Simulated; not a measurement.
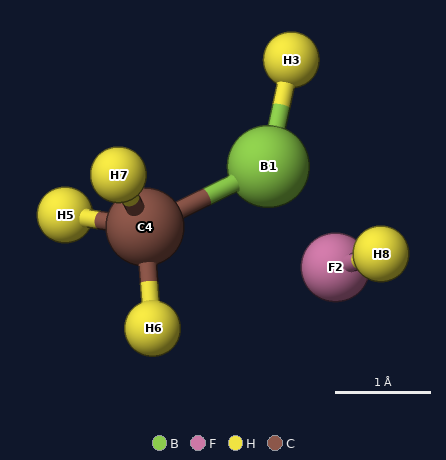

Fig. 1: The structure as given in the input (ball-and-stick view, seen at a tilt; atoms are numbered from 1 in the order of the input).

# CH5BF: molecular dynamics (part 1 of 4)

CH5BF, multiplicity 2, computed with UKS B3LYP/def2-SVP.

It belongs to a series of runs on one base structure; here: dynamics from the highest image of the converged band. Figures and captions count atoms from 1; the log counts them from 0 in places.

Input file:
```yaml
crystal:
  periodic: [false, false, false]
  atoms:
    - { symbol: B, position_ang: [0.011, 0.03034, 0.100232] }
    - { symbol: F, position_ang: [-0.281707, -0.359077, 1.881313] }
    - { symbol: H, position_ang: [1.054352, -0.505595, -0.155703] }
    - { symbol: C, position_ang: [-1.334927, 0.064303, -0.670854] }
    - { symbol: H, position_ang: [-1.722045, -0.959662, -0.835929] }
    - { symbol: H, position_ang: [-2.127904, 0.659468, -0.192286] }
    - { symbol: H, position_ang: [-1.143867, 0.492327, -1.671776] }
    - { symbol: H, position_ang: [0.070498, 0.577895, 1.554303] }
magnetization:
  spin_polarized: true
  initial_magnetization: 1
basis:
  gaussian: { orbitals: def2-SVP }
hamiltonian:
  xc: b3lyp
md:
  timestep: 0.5
  n_steps: 200
  ensemble: nve
  temperature: 100.0
  initial_velocities: maxwell_boltzmann
  seed: 3401
```

Run on 2 threads of Arm Neoverse V1, 24 GiB of memory available, shared host.

Launched with:
```bash
dft run input.yaml --threads 2 --pin off --max-ram 3072MiB --backend cpu --events-out ev --progress --plain --runs-dir out
```

The program's output:
```
Engine: dft, aarch64-unknown-linux-gnu
Functional definition: B3LYP
  parameter a0 = 0.2
  parameter ax = 0.72
  parameter ac = 0.81
  exchange = (1 - a0 - ax)*slater_x + ax*b88_x + a0*exact_x
  correlation = (1 - ac)*vwn_rpa_c + ac*lyp_c
743 factors; integrals over basis functions are off by at most 3.3e-4 eV
mean field evaluation 1: about -4501.0220 eV, gradient 3.2e1 eV
mean field evaluation 2: about -4499.2623 eV, gradient 3.7e1 eV
mean field evaluation 4: about -4505.8933 eV, gradient 2.4e0 eV
mean field evaluation 8: about -4505.9312 eV, gradient 5.6e-2 eV
mean field evaluation 16: about -4505.9313 eV, gradient 7.2e-5 eV
mean field -4505.93127361 eV, -165.5899200752 hartree, gradient 7.2e-5 eV, S^2 0.751714; 0 other end points of the search recorded, 0 dependent functions left out
the calculation of the forces begins
reference -4505.93147551 eV, -165.5899274948 hartree; 13, 12 occupied and 54, 55 virtual orbitals, 743 factors
md step     0: t =     0.00 fs  T =   100.0 K  F+E_penalty+E_count = -4505.93127361 eV  E_kin = 0.077556 eV  conserved = -4505.85371761 eV  (27 SCF iters)
these checks for a lower state are left out or cut short: starts, cluster_reference, orbital_swaps, neighbouring_geometries, increment
743 factors; integrals over basis functions are off by at most 3.3e-4 eV
mean field -4505.92942972 eV, -165.5898523135 hartree, gradient 1.2e-5 eV, S^2 0.751699; 0 other end points of the search recorded, 0 dependent functions left out
the calculation of the forces begins
reference -4505.92963149 eV, -165.5898597284 hartree; 13, 12 occupied and 54, 55 virtual orbitals, 743 factors
md step     1: t =     0.50 fs  T =    97.7 K  F+E_penalty+E_count = -4505.92942972 eV  E_kin = 0.075737 eV  conserved = -4505.85369232 eV  (26 SCF iters)
[... from here on the SCF iterations and repeated set-up lines of each step are left out, up to the last step ...]
md step     2: t =     1.00 fs  T =    91.3 K  F+E_penalty+E_count = -4505.92444412 eV  E_kin = 0.070825 eV  conserved = -4505.85361869 eV  (27 SCF iters)
md step     3: t =     1.50 fs  T =    82.5 K  F+E_penalty+E_count = -4505.91748796 eV  E_kin = 0.063970 eV  conserved = -4505.85351812 eV  (27 SCF iters)
md step     4: t =     2.00 fs  T =    73.2 K  F+E_penalty+E_count = -4505.91015481 eV  E_kin = 0.056735 eV  conserved = -4505.85341936 eV  (25 SCF iters)
md step     5: t =     2.50 fs  T =    65.3 K  F+E_penalty+E_count = -4505.90400787 eV  E_kin = 0.050658 eV  conserved = -4505.85334998 eV  (25 SCF iters)
md step     6: t =     3.00 fs  T =    60.4 K  F+E_penalty+E_count = -4505.90014673 eV  E_kin = 0.046819 eV  conserved = -4505.85332804 eV  (26 SCF iters)
md step     7: t =     3.50 fs  T =    58.8 K  F+E_penalty+E_count = -4505.89892405 eV  E_kin = 0.045567 eV  conserved = -4505.85335679 eV  (25 SCF iters)
md step     8: t =     4.00 fs  T =    59.9 K  F+E_penalty+E_count = -4505.89989479 eV  E_kin = 0.046471 eV  conserved = -4505.85342417 eV  (24 SCF iters)
md step     9: t =     4.50 fs  T =    62.5 K  F+E_penalty+E_count = -4505.90200566 eV  E_kin = 0.048499 eV  conserved = -4505.85350712 eV  (25 SCF iters)
md step    10: t =     5.00 fs  T =    65.0 K  F+E_penalty+E_count = -4505.90395847 eV  E_kin = 0.050380 eV  conserved = -4505.85357873 eV  (25 SCF iters)
md step    11: t =     5.50 fs  T =    65.8 K  F+E_penalty+E_count = -4505.90463310 eV  E_kin = 0.051017 eV  conserved = -4505.85361641 eV  (25 SCF iters)
md step    12: t =     6.00 fs  T =    64.3 K  F+E_penalty+E_count = -4505.90344349 eV  E_kin = 0.049835 eV  conserved = -4505.85360826 eV  (26 SCF iters)
md step    13: t =     6.50 fs  T =    60.6 K  F+E_penalty+E_count = -4505.90052244 eV  E_kin = 0.046965 eV  conserved = -4505.85355701 eV  (27 SCF iters)
md step    14: t =     7.00 fs  T =    55.7 K  F+E_penalty+E_count = -4505.89667612 eV  E_kin = 0.043197 eV  conserved = -4505.85347959 eV  (26 SCF iters)
md step    15: t =     7.50 fs  T =    51.2 K  F+E_penalty+E_count = -4505.89311739 eV  E_kin = 0.039716 eV  conserved = -4505.85340187 eV  (25 SCF iters)
md step    16: t =     8.00 fs  T =    48.6 K  F+E_penalty+E_count = -4505.89106111 eV  E_kin = 0.037711 eV  conserved = -4505.85334977 eV  (25 SCF iters)
md step    17: t =     8.50 fs  T =    49.0 K  F+E_penalty+E_count = -4505.89132132 eV  E_kin = 0.037982 eV  conserved = -4505.85333962 eV  (25 SCF iters)
md step    18: t =     9.00 fs  T =    52.5 K  F+E_penalty+E_count = -4505.89405785 eV  E_kin = 0.040686 eV  conserved = -4505.85337214 eV  (26 SCF iters)
md step    19: t =     9.50 fs  T =    58.5 K  F+E_penalty+E_count = -4505.89876449 eV  E_kin = 0.045332 eV  conserved = -4505.85343286 eV  (26 SCF iters)
md step    20: t =    10.00 fs  T =    65.8 K  F+E_penalty+E_count = -4505.90449223 eV  E_kin = 0.050993 eV  conserved = -4505.85349878 eV  (25 SCF iters)
md step    21: t =    10.50 fs  T =    73.1 K  F+E_penalty+E_count = -4505.91020669 eV  E_kin = 0.056659 eV  conserved = -4505.85354788 eV  (28 SCF iters)
md step    22: t =    11.00 fs  T =    79.4 K  F+E_penalty+E_count = -4505.91513332 eV  E_kin = 0.061566 eV  conserved = -4505.85356735 eV  (27 SCF iters)
md step    23: t =    11.50 fs  T =    84.3 K  F+E_penalty+E_count = -4505.91896162 eV  E_kin = 0.065404 eV  conserved = -4505.85355768 eV  (27 SCF iters)
md step    24: t =    12.00 fs  T =    88.1 K  F+E_penalty+E_count = -4505.92184512 eV  E_kin = 0.068314 eV  conserved = -4505.85353107 eV  (27 SCF iters)
md step    25: t =    12.50 fs  T =    91.2 K  F+E_penalty+E_count = -4505.92421878 eV  E_kin = 0.070713 eV  conserved = -4505.85350532 eV  (26 SCF iters)
md step    26: t =    13.00 fs  T =    94.2 K  F+E_penalty+E_count = -4505.92652866 eV  E_kin = 0.073034 eV  conserved = -4505.85349502 eV  (33 SCF iters)
md step    27: t =    13.50 fs  T =    97.4 K  F+E_penalty+E_count = -4505.92900738 eV  E_kin = 0.075503 eV  conserved = -4505.85350402 eV  (33 SCF iters)
md step    28: t =    14.00 fs  T =   100.7 K  F+E_penalty+E_count = -4505.93160785 eV  E_kin = 0.078084 eV  conserved = -4505.85352360 eV  (33 SCF iters)
md step    29: t =    14.50 fs  T =   103.9 K  F+E_penalty+E_count = -4505.93412206 eV  E_kin = 0.080583 eV  conserved = -4505.85353870 eV  (33 SCF iters)
md step    30: t =    15.00 fs  T =   106.8 K  F+E_penalty+E_count = -4505.93639181 eV  E_kin = 0.082852 eV  conserved = -4505.85353964 eV  (27 SCF iters)
md step    31: t =    15.50 fs  T =   109.5 K  F+E_penalty+E_count = -4505.93844110 eV  E_kin = 0.084910 eV  conserved = -4505.85353103 eV  (27 SCF iters)
md step    32: t =    16.00 fs  T =   112.0 K  F+E_penalty+E_count = -4505.94040577 eV  E_kin = 0.086877 eV  conserved = -4505.85352893 eV  (27 SCF iters)
md step    33: t =    16.50 fs  T =   114.4 K  F+E_penalty+E_count = -4505.94230480 eV  E_kin = 0.088758 eV  conserved = -4505.85354656 eV  (27 SCF iters)
md step    34: t =    17.00 fs  T =   116.4 K  F+E_penalty+E_count = -4505.94386027 eV  E_kin = 0.090280 eV  conserved = -4505.85358017 eV  (26 SCF iters)
md step    35: t =    17.50 fs  T =   117.3 K  F+E_penalty+E_count = -4505.94456266 eV  E_kin = 0.090953 eV  conserved = -4505.85360959 eV  (28 SCF iters)
md step    36: t =    18.00 fs  T =   116.5 K  F+E_penalty+E_count = -4505.94397213 eV  E_kin = 0.090359 eV  conserved = -4505.85361313 eV  (27 SCF iters)
md step    37: t =    18.50 fs  T =   114.1 K  F+E_penalty+E_count = -4505.94203839 eV  E_kin = 0.088454 eV  conserved = -4505.85358414 eV  (28 SCF iters)
md step    38: t =    19.00 fs  T =   110.5 K  F+E_penalty+E_count = -4505.93920292 eV  E_kin = 0.085668 eV  conserved = -4505.85353445 eV  (28 SCF iters)
md step    39: t =    19.50 fs  T =   106.7 K  F+E_penalty+E_count = -4505.93622551 eV  E_kin = 0.082740 eV  conserved = -4505.85348534 eV  (27 SCF iters)
md step    40: t =    20.00 fs  T =   103.7 K  F+E_penalty+E_count = -4505.93386538 eV  E_kin = 0.080411 eV  conserved = -4505.85345451 eV  (27 SCF iters)
md step    41: t =    20.50 fs  T =   102.1 K  F+E_penalty+E_count = -4505.93260720 eV  E_kin = 0.079158 eV  conserved = -4505.85344892 eV  (29 SCF iters)
md step    42: t =    21.00 fs  T =   102.0 K  F+E_penalty+E_count = -4505.93254465 eV  E_kin = 0.079079 eV  conserved = -4505.85346568 eV  (27 SCF iters)
md step    43: t =    21.50 fs  T =   103.0 K  F+E_penalty+E_count = -4505.93341554 eV  E_kin = 0.079918 eV  conserved = -4505.85349765 eV  (27 SCF iters)
md step    44: t =    22.00 fs  T =   104.7 K  F+E_penalty+E_count = -4505.93471140 eV  E_kin = 0.081173 eV  conserved = -4505.85353792 eV  (27 SCF iters)
md step    45: t =    22.50 fs  T =   106.0 K  F+E_penalty+E_count = -4505.93579490 eV  E_kin = 0.082215 eV  conserved = -4505.85358017 eV  (27 SCF iters)
md step    46: t =    23.00 fs  T =   106.3 K  F+E_penalty+E_count = -4505.93601890 eV  E_kin = 0.082404 eV  conserved = -4505.85361458 eV  (27 SCF iters)
md step    47: t =    23.50 fs  T =   104.8 K  F+E_penalty+E_count = -4505.93489875 eV  E_kin = 0.081274 eV  conserved = -4505.85362448 eV  (33 SCF iters)
md step    48: t =    24.00 fs  T =   101.6 K  F+E_penalty+E_count = -4505.93237497 eV  E_kin = 0.078784 eV  conserved = -4505.85359063 eV  (33 SCF iters)
md step    49: t =    24.50 fs  T =    97.5 K  F+E_penalty+E_count = -4505.92908663 eV  E_kin = 0.075579 eV  conserved = -4505.85350732 eV  (27 SCF iters)
md step    50: t =    25.00 fs  T =    94.1 K  F+E_penalty+E_count = -4505.92641308 eV  E_kin = 0.073012 eV  conserved = -4505.85340156 eV  (27 SCF iters)
md step    51: t =    25.50 fs  T =    93.7 K  F+E_penalty+E_count = -4505.92602098 eV  E_kin = 0.072688 eV  conserved = -4505.85333285 eV  (27 SCF iters)
md step    52: t =    26.00 fs  T =    97.5 K  F+E_penalty+E_count = -4505.92895294 eV  E_kin = 0.075594 eV  conserved = -4505.85335851 eV  (27 SCF iters)
md step    53: t =    26.50 fs  T =   104.8 K  F+E_penalty+E_count = -4505.93478573 eV  E_kin = 0.081301 eV  conserved = -4505.85348478 eV  (26 SCF iters)
md step    54: t =    27.00 fs  T =   113.4 K  F+E_penalty+E_count = -4505.94156189 eV  E_kin = 0.087911 eV  conserved = -4505.85365119 eV  (26 SCF iters)
md step    55: t =    27.50 fs  T =   119.8 K  F+E_penalty+E_count = -4505.94670833 eV  E_kin = 0.092940 eV  conserved = -4505.85376867 eV  (27 SCF iters)
md step    56: t =    28.00 fs  T =   122.0 K  F+E_penalty+E_count = -4505.94838549 eV  E_kin = 0.094608 eV  conserved = -4505.85377752 eV  (27 SCF iters)
md step    57: t =    28.50 fs  T =   119.6 K  F+E_penalty+E_count = -4505.94641104 eV  E_kin = 0.092733 eV  conserved = -4505.85367778 eV  (27 SCF iters)
md step    58: t =    29.00 fs  T =   114.5 K  F+E_penalty+E_count = -4505.94228594 eV  E_kin = 0.088767 eV  conserved = -4505.85351936 eV  (27 SCF iters)
md step    59: t =    29.50 fs  T =   109.7 K  F+E_penalty+E_count = -4505.93844706 eV  E_kin = 0.085077 eV  conserved = -4505.85337023 eV  (27 SCF iters)
md step    60: t =    30.00 fs  T =   108.2 K  F+E_penalty+E_count = -4505.93721063 eV  E_kin = 0.083922 eV  conserved = -4505.85328817 eV  (27 SCF iters)
md step    61: t =    30.50 fs  T =   111.6 K  F+E_penalty+E_count = -4505.93985864 eV  E_kin = 0.086555 eV  conserved = -4505.85330358 eV  (27 SCF iters)
md step    62: t =    31.00 fs  T =   119.6 K  F+E_penalty+E_count = -4505.94614855 eV  E_kin = 0.092734 eV  conserved = -4505.85341442 eV  (26 SCF iters)
md step    63: t =    31.50 fs  T =   129.9 K  F+E_penalty+E_count = -4505.95434338 eV  E_kin = 0.100755 eV  conserved = -4505.85358801 eV  (28 SCF iters)
md step    64: t =    32.00 fs  T =   139.2 K  F+E_penalty+E_count = -4505.96173865 eV  E_kin = 0.107971 eV  conserved = -4505.85376718 eV  (27 SCF iters)
md step    65: t =    32.50 fs  T =   144.0 K  F+E_penalty+E_count = -4505.96558000 eV  E_kin = 0.111698 eV  conserved = -4505.85388207 eV  (27 SCF iters)
md step    66: t =    33.00 fs  T =   142.2 K  F+E_penalty+E_count = -4505.96416371 eV  E_kin = 0.110291 eV  conserved = -4505.85387242 eV  (33 SCF iters)
md step    67: t =    33.50 fs  T =   134.1 K  F+E_penalty+E_count = -4505.95775106 eV  E_kin = 0.104030 eV  conserved = -4505.85372107 eV  (27 SCF iters)
md step    68: t =    34.00 fs  T =   122.9 K  F+E_penalty+E_count = -4505.94878121 eV  E_kin = 0.095298 eV  conserved = -4505.85348282 eV  (27 SCF iters)
md step    69: t =    34.50 fs  T =   113.1 K  F+E_penalty+E_count = -4505.94098035 eV  E_kin = 0.087705 eV  conserved = -4505.85327513 eV  (27 SCF iters)
md step    70: t =    35.00 fs  T =   108.7 K  F+E_penalty+E_count = -4505.93755469 eV  E_kin = 0.084341 eV  conserved = -4505.85321378 eV  (27 SCF iters)
md step    71: t =    35.50 fs  T =   111.0 K  F+E_penalty+E_count = -4505.93944964 eV  E_kin = 0.086118 eV  conserved = -4505.85333154 eV  (27 SCF iters)
md step    72: t =    36.00 fs  T =   117.7 K  F+E_penalty+E_count = -4505.94486042 eV  E_kin = 0.091306 eV  conserved = -4505.85355433 eV  (27 SCF iters)
md step    73: t =    36.50 fs  T =   124.5 K  F+E_penalty+E_count = -4505.95033703 eV  E_kin = 0.096578 eV  conserved = -4505.85375891 eV  (27 SCF iters)
md step    74: t =    37.00 fs  T =   127.4 K  F+E_penalty+E_count = -4505.95265485 eV  E_kin = 0.098802 eV  conserved = -4505.85385333 eV  (27 SCF iters)
md step    75: t =    37.50 fs  T =   124.3 K  F+E_penalty+E_count = -4505.95025512 eV  E_kin = 0.096439 eV  conserved = -4505.85381580 eV  (27 SCF iters)
md step    76: t =    38.00 fs  T =   116.0 K  F+E_penalty+E_count = -4505.94363663 eV  E_kin = 0.089955 eV  conserved = -4505.85368212 eV  (27 SCF iters)
md step    77: t =    38.50 fs  T =   104.9 K  F+E_penalty+E_count = -4505.93484033 eV  E_kin = 0.081328 eV  conserved = -4505.85351283 eV  (27 SCF iters)
md step    78: t =    39.00 fs  T =    94.3 K  F+E_penalty+E_count = -4505.92650626 eV  E_kin = 0.073139 eV  conserved = -4505.85336768 eV  (27 SCF iters)
md step    79: t =    39.50 fs  T =    87.2 K  F+E_penalty+E_count = -4505.92091534 eV  E_kin = 0.067623 eV  conserved = -4505.85329203 eV  (27 SCF iters)
md step    80: t =    40.00 fs  T =    85.0 K  F+E_penalty+E_count = -4505.91925800 eV  E_kin = 0.065949 eV  conserved = -4505.85330887 eV  (27 SCF iters)
md step    81: t =    40.50 fs  T =    87.5 K  F+E_penalty+E_count = -4505.92127449 eV  E_kin = 0.067863 eV  conserved = -4505.85341136 eV  (27 SCF iters)
md step    82: t =    41.00 fs  T =    92.6 K  F+E_penalty+E_count = -4505.92538431 eV  E_kin = 0.071826 eV  conserved = -4505.85355810 eV  (26 SCF iters)
md step    83: t =    41.50 fs  T =    97.6 K  F+E_penalty+E_count = -4505.92935763 eV  E_kin = 0.075677 eV  conserved = -4505.85368069 eV  (26 SCF iters)
md step    84: t =    42.00 fs  T =   100.1 K  F+E_penalty+E_count = -4505.93137845 eV  E_kin = 0.077665 eV  conserved = -4505.85371305 eV  (29 SCF iters)
md step    85: t =    42.50 fs  T =    99.8 K  F+E_penalty+E_count = -4505.93103064 eV  E_kin = 0.077395 eV  conserved = -4505.85363607 eV  (27 SCF iters)
md step    86: t =    43.00 fs  T =    98.0 K  F+E_penalty+E_count = -4505.92954248 eV  E_kin = 0.076038 eV  conserved = -4505.85350453 eV  (27 SCF iters)
md step    87: t =    43.50 fs  T =    97.4 K  F+E_penalty+E_count = -4505.92892860 eV  E_kin = 0.075511 eV  conserved = -4505.85341795 eV  (27 SCF iters)
md step    88: t =    44.00 fs  T =    99.4 K  F+E_penalty+E_count = -4505.93050254 eV  E_kin = 0.077061 eV  conserved = -4505.85344146 eV  (27 SCF iters)
md step    89: t =    44.50 fs  T =   103.6 K  F+E_penalty+E_count = -4505.93391426 eV  E_kin = 0.080364 eV  conserved = -4505.85355014 eV  (27 SCF iters)
md step    90: t =    45.00 fs  T =   108.1 K  F+E_penalty+E_count = -4505.93751124 eV  E_kin = 0.083856 eV  conserved = -4505.85365548 eV  (27 SCF iters)
md step    91: t =    45.50 fs  T =   110.8 K  F+E_penalty+E_count = -4505.93964844 eV  E_kin = 0.085965 eV  conserved = -4505.85368326 eV  (27 SCF iters)
md step    92: t =    46.00 fs  T =   111.1 K  F+E_penalty+E_count = -4505.93982550 eV  E_kin = 0.086203 eV  conserved = -4505.85362265 eV  (27 SCF iters)
md step    93: t =    46.50 fs  T =   110.1 K  F+E_penalty+E_count = -4505.93889485 eV  E_kin = 0.085377 eV  conserved = -4505.85351757 eV  (27 SCF iters)
md step    94: t =    47.00 fs  T =   109.6 K  F+E_penalty+E_count = -4505.93842858 eV  E_kin = 0.085001 eV  conserved = -4505.85342721 eV  (27 SCF iters)
md step    95: t =    47.50 fs  T =   111.4 K  F+E_penalty+E_count = -4505.93980991 eV  E_kin = 0.086415 eV  conserved = -4505.85339467 eV  (27 SCF iters)
md step    96: t =    48.00 fs  T =   116.2 K  F+E_penalty+E_count = -4505.94354192 eV  E_kin = 0.090106 eV  conserved = -4505.85343544 eV  (27 SCF iters)
md step    97: t =    48.50 fs  T =   123.1 K  F+E_penalty+E_count = -4505.94898163 eV  E_kin = 0.095443 eV  conserved = -4505.85353888 eV  (26 SCF iters)
md step    98: t =    49.00 fs  T =   130.0 K  F+E_penalty+E_count = -4505.95450181 eV  E_kin = 0.100829 eV  conserved = -4505.85367273 eV  (27 SCF iters)
md step    99: t =    49.50 fs  T =   134.4 K  F+E_penalty+E_count = -4505.95801454 eV  E_kin = 0.104227 eV  conserved = -4505.85378762 eV  (27 SCF iters)
md step   100: t =    50.00 fs  T =   134.0 K  F+E_penalty+E_count = -4505.95776744 eV  E_kin = 0.103941 eV  conserved = -4505.85382688 eV  (27 SCF iters)
md step   101: t =    50.50 fs  T =   128.3 K  F+E_penalty+E_count = -4505.95323068 eV  E_kin = 0.099481 eV  conserved = -4505.85374937 eV  (33 SCF iters)
md step   102: t =    51.00 fs  T =   118.8 K  F+E_penalty+E_count = -4505.94570035 eV  E_kin = 0.092137 eV  conserved = -4505.85356376 eV  (27 SCF iters)
md step   103: t =    51.50 fs  T =   109.3 K  F+E_penalty+E_count = -4505.93810581 eV  E_kin = 0.084756 eV  conserved = -4505.85334988 eV  (26 SCF iters)
md step   104: t =    52.00 fs  T =   103.8 K  F+E_penalty+E_count = -4505.93374742 eV  E_kin = 0.080517 eV  conserved = -4505.85323027 eV  (26 SCF iters)
md step   105: t =    52.50 fs  T =   104.6 K  F+E_penalty+E_count = -4505.93444128 eV  E_kin = 0.081153 eV  conserved = -4505.85328848 eV  (27 SCF iters)
md step   106: t =    53.00 fs  T =   110.6 K  F+E_penalty+E_count = -4505.93928367 eV  E_kin = 0.085785 eV  conserved = -4505.85349884 eV  (29 SCF iters)
md step   107: t =    53.50 fs  T =   117.7 K  F+E_penalty+E_count = -4505.94504526 eV  E_kin = 0.091305 eV  conserved = -4505.85374011 eV  (27 SCF iters)
```

Time and hardware: the B3LYP/def2-SVP dynamics run behind this (8 atoms in its input) took 4.7 min on 2 threads of Arm Neoverse V1. The machine was shared, and the program was a development build.
